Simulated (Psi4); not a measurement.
## TiH2SCl2O: single-point calculation

System: TiH2SCl2O.
Method: TPSSh/def2-TZVP, RKS (Psi4 1.11).

The geometry comes from this level: PBE0-D4/def2-TZVP.

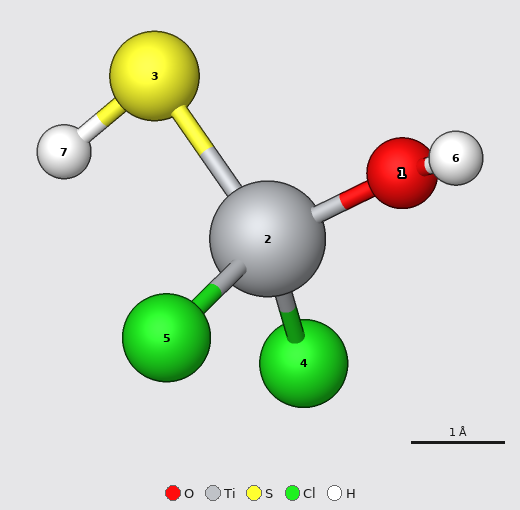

Figure 1. The structure (ball-and-stick view, seen at a tilt; atoms are numbered from 1 in the order of the input). Sticks mark near contacts.

## Results in brief

- outcome: converged
- total energy: −2244.873543 hartree
- basis functions: 199
- HOMO: −7.33 eV
- LUMO: −3.44 eV
- dipole moment: 1.98 D
- hardware: 1 thread of AMD EPYC (Zen 3), 16 GiB of memory available, shared host
- wall time: 37 s
- peak memory: 1.2 GiB

## Input file (calc.inp)
```
memory 1600 mb

molecule {
  0 1
  O     -1.377300     0.558700     0.862300
  Ti    -0.135200     0.038500    -0.245900
  S      1.377700    -1.025800     1.066100
  Cl    -0.905600    -1.341600    -1.764100
  Cl     0.823000     1.739800    -1.232100
  H     -1.863900     1.272300     1.275800
  H      2.142400    -1.309900    -0.007900
  units angstrom
  symmetry c1
}

set {
  basis     def2-TZVP
  reference rks
  scf_type  df
  guess     huckel
}

energy_value, wavefunction = energy('tpssh', return_wfn=True)
```

Launch command:
```bash
psi4 calc.inp calc.out -n 1
```

## Log
```
Psi4 1.11 release

   => Loading Basis Set <=

    Name: DEF2-TZVP
    Role: ORBITAL
    Keyword: BASIS

         ---------------------------------------------------------
                                   SCF
                              RKS Reference
                        1 Threads,   1525 MiB Core
         ---------------------------------------------------------

  ==> Geometry <==

    Molecular point group: c1
    Full point group: C1

    Geometry (in Angstrom), charge = 0, multiplicity = 1:

       Center              X                  Y                   Z               Mass
    ------------   -----------------  -----------------  -----------------  -----------------
         O           -1.454311670037     0.607118277561     1.263855390565    15.994914619570
         TI          -0.212211670037     0.086918277561     0.155655390565    47.947941980000
         S            1.300688329963    -0.977381722439     1.467655390565    31.972071174400
         CL          -0.982611670037    -1.293181722439    -1.362544609435    34.968852682000
         CL           0.745988329963     1.788218277561    -0.830544609435    34.968852682000
         H           -1.940911670037     1.320718277561     1.677355390565     1.007825032230
         H            2.065388329963    -1.261481722439     0.393655390565     1.007825032230

  Running in c1 symmetry.

  Rotational constants: A =      0.05200  B =      0.05164  C =      0.03760 [cm^-1]
  Rotational constants: A =   1558.83142  B =   1548.26255  C =   1127.26015 [MHz]
  Nuclear repulsion =  535.950539082534760

  Charge       = 0
  Multiplicity = 1
  Electrons    = 82
  Nalpha       = 41
  Nbeta        = 41

  ==> Algorithm <==

  SCF Algorithm Type is DF.
  DIIS enabled.
  MOM disabled.
  Fractional occupation disabled.
  Guess Type is HUCKEL.
  Energy threshold   = 1.00e-06
  Density threshold  = 1.00e-06
  Integral threshold = 1.00e-12

  ==> Primary Basis <==

  Basis Set: DEF2-TZVP
    Blend: DEF2-TZVP
    Number of shells: 73
    Number of basis functions: 199
    Number of Cartesian functions: 226
    Spherical Harmonics?: true
    Max angular momentum: 3

  ==> DFT Potential <==

   => LibXC <=

    Version 7.1.2

   => Composite Functional: TPSSH <=

    TPSSh Hyb-GGA Exchange-Correlation Functional

    Deriv               =              1
    GGA                 =           TRUE
    Meta                =           TRUE

    Exchange Hybrid     =           TRUE
    MP2 Hybrid          =          FALSE

   => Exchange Functionals <=

    0.9000   Tao, Perdew, Staroverov & Scuseria

   => Exact (HF) Exchange <=

    0.1000               HF

   => Correlation Functionals <=

    1.0000   Tao, Perdew, Staroverov & Scuseria

   => LibXC Density Thresholds  <==

    XC_HYB_MGGA_XC_TPSSH:  1.00E-15

   => Molecular Quadrature <=

    Radial Scheme          =       TREUTLER
    Pruning Scheme         =           NONE
    Nuclear Scheme         =       TREUTLER

    Blocking Scheme        =         OCTREE
    BS radius alpha        =              1
    Pruning alpha          =              1
    Radial Points          =             75
    Spherical Points       =            302
    Total Points           =         151807
    Total Blocks           =           1212
    Max Points             =            256
    Max Functions          =            179
    Weights Tolerance      =       1.00E-15

   => Loading Basis Set <=

    Name: (DEF2-TZVP AUX)
    Role: JKFIT
    Keyword: DF_BASIS_SCF

  ==> Integral Setup <==

  DFHelper Memory: AOs need 0.225 GiB; user supplied 0.225 GiB.
  SCF_SUBTYPE=INCORE selected. In-core MEM_DF algorithm will be used.
  Using in-core AOs.

  ==> MemDFJK: Density-Fitted J/K Matrices <==

    J tasked:                   Yes
    K tasked:                   Yes
    wK tasked:                   No
    Memory [MiB]:               230
    Algorithm:                 Core
    Schwarz Cutoff:           1E-12
    Mask sparsity (%):       7.1412
    Fitting Condition:        1E-10

   => Auxiliary Basis Set <=

  Basis Set: (DEF2-TZVP AUX)
    Blend: DEF2-UNIVERSAL-JKFIT
    Number of shells: 209
    Number of basis functions: 761
    Number of Cartesian functions: 975
    Spherical Harmonics?: true
    Max angular momentum: 6

  Cached 50.0% of DFT collocation blocks in 0.687 [GiB].

  Minimum eigenvalue in the overlap matrix is 2.6549834631E-03.
  Reciprocal condition number of the overlap matrix is 5.0435171260E-04.
    Using symmetric orthogonalization.

  ==> Pre-Iterations <==

   -------------------------------------------------------
    Irrep   Nso     Nmo     Nalpha   Nbeta   Ndocc  Nsocc
   -------------------------------------------------------
     A        199     199      41      41      41       0
   -------------------------------------------------------
    Total     199     199      41      41      41       0
   -------------------------------------------------------

  ==> Iterations <==

                           Total Energy        Delta E     RMS |[F,P]|

   @DF-RKS iter   1: -2243.60405869771057   -2.24360e+03   1.16886e-02 ADIIS/DIIS
   @DF-RKS iter   2: -2220.60266938570157    2.30014e+01   4.00253e-02 ADIIS/DIIS
   @DF-RKS iter   3: -2244.63179773039428   -2.40291e+01   3.49485e-03 ADIIS/DIIS
   @DF-RKS iter   4: -2244.61412530061898    1.76724e-02   3.47077e-03 ADIIS/DIIS
   @DF-RKS iter   5: -2244.84793639888494   -2.33811e-01   1.28299e-03 ADIIS/DIIS
   @DF-RKS iter   6: -2244.87257672750320   -2.46403e-02   2.17496e-04 ADIIS/DIIS
   @DF-RKS iter   7: -2244.87305968848204   -4.82961e-04   1.54570e-04 ADIIS/DIIS
   @DF-RKS iter   8: -2244.87350557369246   -4.45885e-04   4.26704e-05 DIIS
   @DF-RKS iter   9: -2244.87354099974709   -3.54261e-05   1.02513e-05 DIIS
   @DF-RKS iter  10: -2244.87354285655920   -1.85681e-06   3.74720e-06 DIIS
   @DF-RKS iter  11: -2244.87354306360476   -2.07046e-07   1.12032e-06 DIIS
   @DF-RKS iter  12: -2244.87354308105341   -1.74487e-08   5.40318e-07 DIIS
  Energy and wave function converged.

  ==> Post-Iterations <==

   Electrons on quadrature grid:
      Ntotal   =   82.0000089961 ; deviation = 8.996e-06

    Orbital Energies [Eh]
    ---------------------

    Doubly Occupied:

       1A   -178.748001     2A   -101.373940     3A   -101.368798
       4A    -88.722474     5A    -19.855501     6A    -19.104566
       7A    -16.548100     8A    -16.546558     9A    -16.546028
      10A     -9.377264    11A     -9.372137    12A     -7.871205
      13A     -7.120042    14A     -7.118409    15A     -7.118349
      16A     -7.115006    17A     -7.113351    18A     -7.113061
      19A     -5.820708    20A     -5.815990    21A     -5.814926
      22A     -2.405742    23A     -1.531906    24A     -1.520575
      25A     -1.517961    26A     -0.994473    27A     -0.790328
      28A     -0.783048    29A     -0.706505    30A     -0.528500
      31A     -0.411278    32A     -0.380731    33A     -0.372088
      34A     -0.367560    35A     -0.358078    36A     -0.342398
      37A     -0.332641    38A     -0.326369    39A     -0.312384
      40A     -0.310853    41A     -0.269340

    Virtual:

      42A     -0.126391    43A     -0.123497    44A     -0.098645
      45A     -0.096950    46A     -0.084652    47A     -0.014504
      48A      0.017489    49A      0.054321    50A      0.096281
      51A      0.105063    52A      0.110062    53A      0.124318
      54A      0.132277    55A      0.146718    56A      0.150975
      57A      0.177377    58A      0.187485    59A      0.220428
      60A      0.271553    61A      0.272423    62A      0.282662
      63A      0.298600    64A      0.306212    65A      0.326742
      66A      0.333849    67A      0.335065    68A      0.354106
      69A      0.364876    70A      0.376066    71A      0.390495
      72A      0.406212    73A      0.410775    74A      0.428383
      75A      0.439742    76A      0.459299    77A      0.464230
      78A      0.479373    79A      0.485422    80A      0.511311
      81A      0.521669    82A      0.532076    83A      0.546644
      84A      0.569816    85A      0.590175    86A      0.623110
      87A      0.632858    88A      0.654975    89A      0.660596
      90A      0.713547    91A      0.778734    92A      0.809671
      93A      0.833895    94A      0.863091    95A      1.000236
      96A      1.039648    97A      1.112577    98A      1.158607
      99A      1.177555   100A      1.254502   101A      1.288408
     102A      1.345257   103A      1.373971   104A      1.383301
     105A      1.386962   106A      1.439700   107A      1.456501
     108A      1.476246   109A      1.478803   110A      1.512938
     111A      1.536180   112A      1.547658   113A      1.563780
     114A      1.577656   115A      1.622247   116A      1.674096
     117A      1.700835   118A      1.722028   119A      1.730087
     120A      1.742445   121A      1.752681   122A      1.764434
     123A      1.780924   124A      1.791888   125A      1.803232
     126A      1.810405   127A      1.828238   128A      1.833326
     129A      1.844351   130A      1.852592   131A      1.871979
     132A      1.886036   133A      1.903528   134A      1.941428
     135A      1.946418   136A      1.964349   137A      1.994484
     138A      2.008848   139A      2.032477   140A      2.060047
     141A      2.071977   142A      2.078866   143A      2.081025
     144A      2.083385   145A      2.087187   146A      2.096228
     147A      2.163237   148A      2.174872   149A      2.186543
     150A      2.195991   151A      2.263625   152A      2.268611
     153A      2.280437   154A      2.295221   155A      2.307108
     156A      2.317261   157A      2.336578   158A      2.361431
     159A      2.370173   160A      2.396846   161A      2.402883
     162A      2.419177   163A      2.434448   164A      2.580856
     165A      2.666603   166A      2.707662   167A      2.721601
     168A      2.834429   169A      2.907977   170A      2.944000
     171A      3.098148   172A      3.164199   173A      3.761557
     174A      3.929880   175A      5.114656   176A      5.117967
     177A      5.183472   178A      5.186968   179A      5.480244
     180A      5.679524   181A      6.233670   182A      6.256787
     183A      6.353717   184A      6.493836   185A      6.713627
     186A      7.136429   187A      8.845161   188A      8.905545
     189A      9.065509   190A     10.702814   191A     10.717336
     192A     10.747457   193A     10.760065   194A     10.879760
     195A     10.907415   196A     18.790280   197A     24.999768
     198A     25.074694   199A     43.667604

    Final Occupation by Irrep:
              A
    DOCC [    41 ]
    NA   [    41 ]
    NB   [    41 ]

  @DF-RKS Final Energy: -2244.87354308105341

   => Energetics <=

    Nuclear Repulsion Energy =            535.9505390825347604
    One-Electron Energy =               -4159.2290973066747028
    Two-Electron Energy =                1499.1443108717437553
    DFT Exchange-Correlation Energy =    -120.7392957286576376
    Empirical Dispersion Energy =           0.0000000000000000
    VV10 Nonlocal Energy =                  0.0000000000000000
    Total Energy =                      -2244.8735430810538674

Computation Completed

Properties will be evaluated at   0.000000,   0.000000,   0.000000 [a0]

Properties computed using the SCF density matrix

 Multipole Moments:

 ------------------------------------------------------------------------------------
     Multipole            Electronic (a.u.)      Nuclear  (a.u.)        Total (a.u.)
 ------------------------------------------------------------------------------------

 L = 1.  Multiply by 2.5417464519 to convert [e a0] to [Debye]
 Dipole X            :         -1.4832611            1.1522474           -0.3310137
 Dipole Y            :          1.2120842           -0.7447434            0.4673408
 Dipole Z            :         -2.8864259            3.4133027            0.5268769
 Magnitude           :                                                    0.7781881

 ------------------------------------------------------------------------------------

	total time  =         35 seconds =       0.58 minutes

    Psi4 run time: 0:00:34.98
```

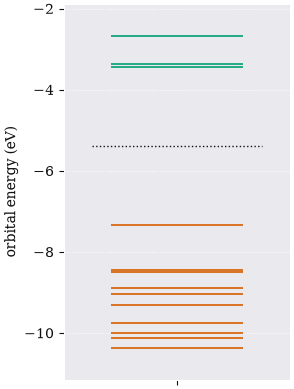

Figure 2. Orbital energies near the frontier; the dotted line parts filled from empty levels, and levels within 0.02 eV of each other stand side by side. Highest filled −7.33 eV, lowest empty −3.44 eV, 3.89 eV apart.
